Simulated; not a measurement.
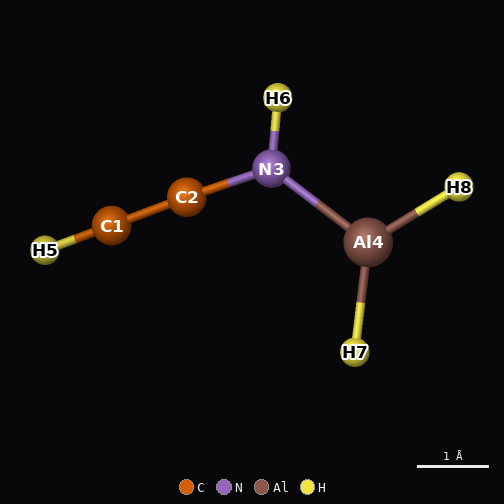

The view is orthographic, and the bar gives the scale. The computed structure is the end point of a PBE0-D4/def2-TZVP optimisation. No frequency run is at hand to confirm it as a minimum.

Give an XYZ file in the frame of the picture: x to the right, y up, z towards the viewer, origin at the mean of the atomic positions.

```xyz
8
C2H4AlN
C   -2.10  -0.15  -0.74
C   -1.03   0.25  -0.36
N    0.17   0.66   0.06
Al   1.55  -0.39   0.55
H   -3.05  -0.50  -1.08
H    0.26   1.67   0.09
H    1.36  -1.95   0.48
H    2.84   0.40   1.00
```

The PBE0-D4/def2-TZVP run behind this (8 atoms in its input) took 20 s on 2 threads of Arm Neoverse V2. The host was shared, so the time is rough. The program was a development build.
